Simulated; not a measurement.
# C on a two-dimensional sheet of NbSeS of the 1H type: a line through an energy map, part 2 of 2

How does the energy of C on a two-dimensional sheet of NbSeS of the 1H type (3 atoms of substrate and one adsorbate in a 1 × 1 cell) vary with height of C4 above the plane of S2, at position of C4 along the long diagonal of the hexagonal surface cell, from above S2 = 4.55 Å?

DFT PBE+D3(BJ), scalar-relativistic, plane waves, PAW. Earlier steps stand in the parts before.

### 5 The run at (4.55 Å, 2.37 Å)

input.yaml reads:

```yaml
crystal:
  lattice:
    - [3.3773692121, 0.0, 0.0]
    - [-1.688684606, 2.9248875357, 0.0]
    - [0.0, 0.0, 20.2427109261]
  atoms:
    - { symbol: Nb, position: [0.0, 0.0, 0.2833078999] }
    - { symbol: S, position: [0.3333333333, 0.6666666667, 0.3577935264] }
    - { symbol: Se, position: [0.3333333333, 0.6666666667, 0.1976019919] }
    - { symbol: C, position: [1.1111111111, -0.1111111111, 0.4748727066], spin: 2.0 }
basis:
  ecutwfc: 420
kpoints:
  mp_grid: { grid: [9, 9, 1] }
hamiltonian:
  xc: pbe
  dispersion: d3bj
scf:
  occupations: { method: gaussian, width: 0.1 }
output:
  forces: true
  eigenvalues: true
  populations: true
  write_density: true
  write_potential: true
  elf: true
  volumetric_format: npy
magnetization:
  spin_polarized: true
efield:
  axis: 3
  dipole_correction: true
  ramp_width: 0.04
```

Started as:

```bash
$ dft run input.yaml --threads 1 --pin off --max-ram 3072MiB --backend cpu --events-out ev --progress --plain --runs-dir out
```

Log, shortened:

```text
Warning: RAYON_NUM_THREADS=1 ignored (pool sized by the plan → 1); use --threads N
[...]
Pseudopotentials: kind: paw
Pseudopotential: Nb, paw, valence charge 13, recommended cutoff 420 eV (normal), Nb.paw
Pseudopotential: S, paw, valence charge 6, recommended cutoff 420 eV (normal), S.paw
Pseudopotential: Se, paw, valence charge 16, recommended cutoff 420 eV (normal), Se.paw
Pseudopotential: C, paw, valence charge 4, recommended cutoff 420 eV (normal), C.paw
Functional definition: PBE
[...]
Crystal: 4 atoms, lattice volume = 199.966 Å³
Basis set: ecut = 420 eV, 3919 PW (Γ), exchange–correlation on 48×48×288 points (8 copies of the dense FFT grid, shifted against one another)
Bands: 25, of which v1, the nominal top of the filled ones, is band 20 counted from 1 (19 counted from 0)
Symmetry: 2 space group operations
k-points: 25 of 81 (time reversal used)
[...]
Starting moments: Σ|m| = 2 μB on 1 of 4 sites
[...]
WARN: The output density's exchange-correlation potential varies sharply where the density is thin. Do not read a vacuum level from v_tot or v_xc, or from such a field of the output density. On a cell that repeats whose density bears no net charge and no dipole along the vacuum's axis use [...]
Per-site moments (μB) at R_I (Å): [(0.01553368103656595, 1.016763660955334), (-0.020505719864951807, 1.016763660955334), (0.002327032996256747, 1.076629324711468), (1.308903141523889, 1.1150303091802412)]
Free energy (F): -11171.324988 eV
[...]
E sigma→0 (E₀):  -11171.318067 eV
Entropy (-TS):   -0.013842 eV (-3.461 meV/atom)
Fermi energy:    -0.190871 eV
Dipole field:    D = -0.011854 V/Å  (p = -0.013100 e·Å, saw-weighted, corrected)
Work function:   Φ+ = 5.7916 eV   Φ− = 5.5516 eV
Levels:          The Fermi level and band energies are counted from a zero that moves with the ramp; work functions are not
[...]
--- Forces (eV/Å), atoms counted from 1 ---
  atom   1  Nb    -0.10098024     0.05830097     0.09379702
  atom   2  S     -0.25807941     0.14900222     0.68777454
  atom   3  Se    -0.03886778     0.02244032     0.09327548
  atom   4  C      0.39793424    -0.22974744    -0.87483466
[...]
--- Band table (eV; the first three rows and the last of 50) ---
[... band rows left out ...]
[...]
--- Löwdin populations: 4 sites ---
  site symbol       q [e]    m [muB]
     0     Nb     12.6763     0.0179
     1      S      6.0201    -0.0484
     2     Se     16.0767     0.0083
     3      C      4.0485     1.6618
  spilling = 0.004575 (of n_electrons = 39.000000)
```

Wall time 29 s (1 thread of Intel Xeon Platinum 8488C (Sapphire Rapids), shared host); peak memory 0.6 GiB.

Read from this run: work function 5.79 eV (top face), 5.55 eV (bottom face); dipole along +c -0.013 e·Å per cell.

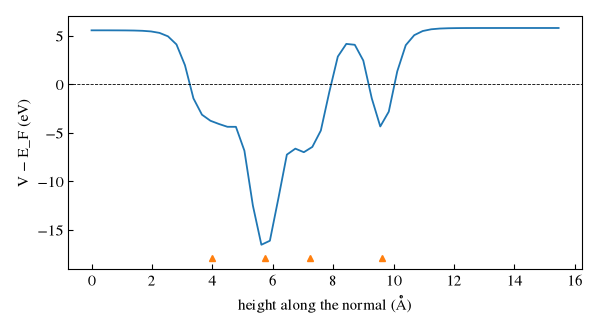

Plane-averaged electrostatic potential energy of an electron across the slab, counted from the Fermi level; triangles mark the atomic planes. The flat parts are the vacuum levels.

By site:

```
atom  moment in the atom's sphere (μB)  Löwdin electrons
 Nb1                              0.02             12.68
  S2                             -0.02              6.02
 Se3                              0.00             16.08
  C4                              1.31              4.05
```

The Löwdin counts miss 0.18 of the 39 electrons, which the atomic orbitals do not span, so they are no charges.

Axes a, b and c in the maps are those of this run's conventional cell (a, b, c = 5.850, 3.377, 20.243 Å).

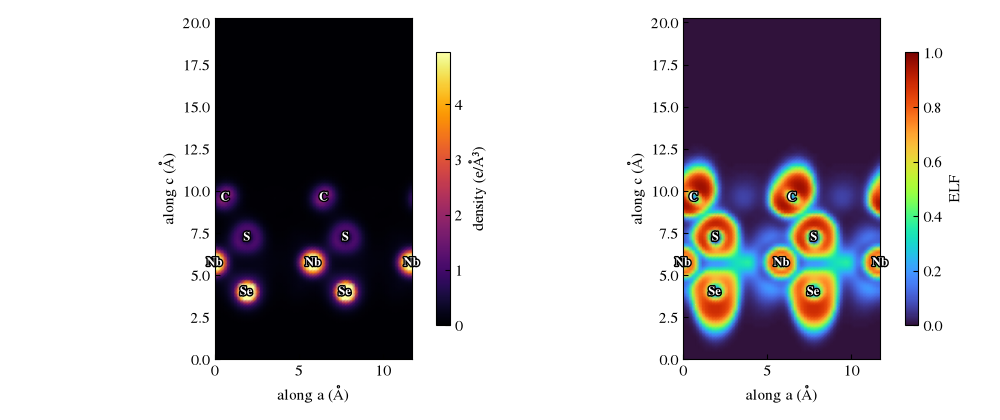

Density (left) and ELF (right) in a lattice plane of the grid's cell (edges 5.85 and 20.24 Å, at 0.000 of the third edge), which holds Nb and S and Se and C. Only atoms in the plane are labelled; the density scale stops at 4.94 e/Å³. Both are smooth fields of the valence electrons: close to the nuclei they are not physical.

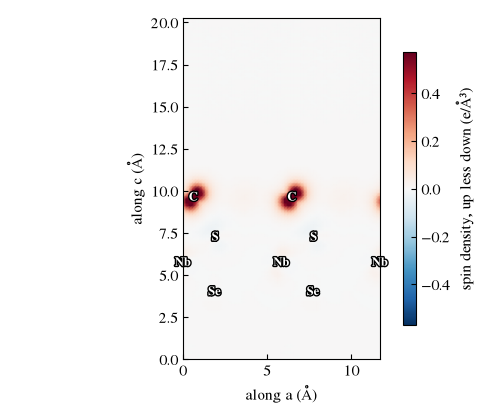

Spin density in a lattice plane of the grid's cell (edges 5.85 and 20.24 Å, at 0.000 of the third edge), which holds Nb and S and Se and C.

Outside the cores ELF peaks at 0.96 beside C, off the lines to its neighbours, 0.7 Å from C; 0.91 on the S–C line, 0.9 Å from S; 0.89 beside Se, off the lines to its neighbours, 1.0 Å from Se.

### 6 Grid point (4.55 Å, 2.87 Å)

Changes to input.yaml since step 5:

```diff
@@ -9,3 +9,3 @@
     - { symbol: Se, position: [0.3333333333, 0.6666666667, 0.1976019919] }
-    - { symbol: C, position: [1.1111111111, -0.1111111111, 0.4748727066], spin: 2.0 }
+    - { symbol: C, position: [1.1111111111, -0.1111111111, 0.4995729556], spin: 2.0 }
 basis:
@@ -23,6 +23,2 @@
   populations: true
-  write_density: true
-  write_potential: true
-  elf: true
-  volumetric_format: npy
 magnetization:
```

Started as:

```bash
$ dft run input.yaml --threads 1 --pin off --max-ram 3072MiB --backend cpu --events-out ev --progress --plain --runs-dir out
```

Log, shortened:

```text
Warning: RAYON_NUM_THREADS=1 ignored (pool sized by the plan → 1); use --threads N
[...]
[... 6 set-up lines as earlier in the session ...]
[...]
Crystal: 4 atoms, lattice volume = 199.966 Å³
Basis set: ecut = 420 eV, 3919 PW (Γ), exchange–correlation on 48×48×288 points (8 copies of the dense FFT grid, shifted against one another)
Bands: 25, of which v1, the nominal top of the filled ones, is band 20 counted from 1 (19 counted from 0)
[... 1 set-up line as earlier in the session ...]
k-points: 25 of 81 (time reversal used)
[...]
Free energy (F): -11171.060422 eV
[...]
E sigma→0 (E₀):  -11171.051321 eV
Entropy (-TS):   -0.018201 eV (-4.550 meV/atom)
Fermi energy:    -0.333508 eV
Dipole field:    D = -0.025270 V/Å  (p = -0.027925 e·Å, saw-weighted, corrected)
Work function:   Φ+ = 6.1119 eV   Φ− = 5.6003 eV
Levels:          The Fermi level and band energies are counted from a zero that moves with the ramp; work functions are not
[...]
--- Forces (eV/Å), atoms counted from 1 ---
  atom   1  Nb    -0.09237871     0.05333487     0.18403724
  atom   2  S      0.06306758    -0.03641208     0.11833634
  atom   3  Se    -0.01714929     0.00990115    -0.03932119
  atom   4  C      0.04646265    -0.02682522    -0.26300662
[...]
--- Band table (eV; the first three rows and the last of 50) ---
[... band rows left out ...]
[...]
--- Löwdin populations: 4 sites ---
  site symbol       q [e]    m [muB]
     0     Nb     12.6335    -0.1143
     1      S      6.0763    -0.0429
     2     Se     16.0862     0.0066
     3      C      4.0260     1.9143
  spilling = 0.004563 (of n_electrons = 39.000000)
```

Run time: 27 s. Hardware: 1 thread of Intel Xeon Platinum 8488C (Sapphire Rapids), shared host; peak memory 0.59 GiB.

From the log: work function 6.11 eV (top face), 5.60 eV (bottom face); dipole along +c -0.028 e·Å per cell.

### 7 Grid point (4.55 Å, 3.57 Å)

Changes to input.yaml since step 6:

```diff
@@ -9,3 +9,3 @@
     - { symbol: Se, position: [0.3333333333, 0.6666666667, 0.1976019919] }
-    - { symbol: C, position: [1.1111111111, -0.1111111111, 0.4995729556], spin: 2.0 }
+    - { symbol: C, position: [1.1111111111, -0.1111111111, 0.5341533041], spin: 2.0 }
 basis:
```

Started as:

```bash
$ dft run input.yaml --threads 1 --pin off --max-ram 3072MiB --backend cpu --events-out ev --progress --plain --runs-dir out
```

Log, shortened:

```text
Warning: RAYON_NUM_THREADS=1 ignored (pool sized by the plan → 1); use --threads N
[...]
[... 6 set-up lines as earlier in the session ...]
[...]
Crystal: 4 atoms, lattice volume = 199.966 Å³
Basis set: ecut = 420 eV, 3919 PW (Γ), exchange–correlation on 48×48×288 points (8 copies of the dense FFT grid, shifted against one another)
Bands: 25, of which v1, the nominal top of the filled ones, is band 20 counted from 1 (19 counted from 0)
[... 1 set-up line as earlier in the session ...]
k-points: 25 of 81 (time reversal used)
[...]
Free energy (F): -11170.954638 eV
[...]
E sigma→0 (E₀):  -11170.946592 eV
Entropy (-TS):   -0.016090 eV (-4.023 meV/atom)
Fermi energy:    -0.397672 eV
Dipole field:    D = -0.031952 V/Å  (p = -0.035310 e·Å, saw-weighted, corrected)
Work function:   Φ+ = 6.2536 eV   Φ− = 5.6068 eV
Levels:          The Fermi level and band energies are counted from a zero that moves with the ramp; work functions are not
[...]
--- Forces (eV/Å), atoms counted from 1 ---
  atom   1  Nb    -0.00769617     0.00444339     0.07669453
  atom   2  S      0.00884563    -0.00510703     0.02388324
  atom   3  Se    -0.00154559     0.00089235    -0.00840865
  atom   4  C      0.00039491    -0.00022800    -0.09213859
[...]
--- Band table (eV; the first three rows and the last of 50) ---
[... band rows left out ...]
[...]
--- Löwdin populations: 4 sites ---
  site symbol       q [e]    m [muB]
     0     Nb     12.6216    -0.0132
     1      S      6.0991    -0.0079
     2     Se     16.0885     0.0026
     3      C      4.0123     1.9953
  spilling = 0.004577 (of n_electrons = 39.000000)
```

Run time: 27 s. Hardware: 1 thread of Intel Xeon Platinum 8488C (Sapphire Rapids), shared host; peak memory 0.6 GiB.

From the log: work function 6.25 eV (top face), 5.61 eV (bottom face); dipole along +c -0.035 e·Å per cell.

### 8 What came out

The summary covers parts 1 to 2.

```
height of C4 above the plane of S2 (Å)  step  energy (eV)  slope (eV per Å)  magnetic moment (μB per cell)  work function of the top face (eV)  dipole moment (e·Å)
                                  0.84     –         0.00             −2.34                           0.00                                6.84               −0.092
                                  1.40     3         0.29              2.12                           0.99                                5.58               −0.041
                                  1.97     4         1.55              1.68                           1.10                                5.64               −0.014
                                  2.37     5         2.04              0.87                           1.64                                5.79               −0.013
                                  2.87     6         2.30              0.26                           1.76                                6.11               −0.028
                                  3.57     7         2.41              0.09                           1.98                                6.25               −0.035
```

Energies count from the lowest point of the line. Rows without a step come from runs not printed here or follow by symmetry. Slopes come from the forces (and the stress, where the cell changes), not from differences of energies.

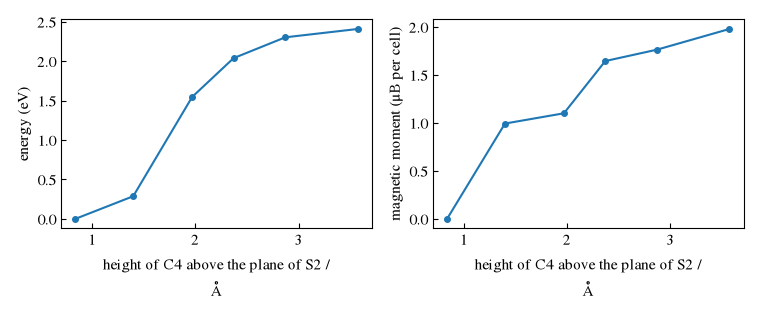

Energy and magnetic moment along the line.

In words: The lowest point computed is at the end of the line, 0.84 Å, but the slope there points inward, so the minimum lies between it and the next point. The highest point computed, at 3.57 Å, lies 2.41 eV above the lowest. This is one cut through a surface in two coordinates; it holds the lowest point sampled, which need not be a minimum. Between some neighbouring points the energy changes steeply, from close contacts of the rigid frames or a change of state; the map doesn't tell which. The host is rigid and the atom is kept to this plane, so wells and barriers of the map are not those of diffusion. The gap on the mesh closes on part of the grid.
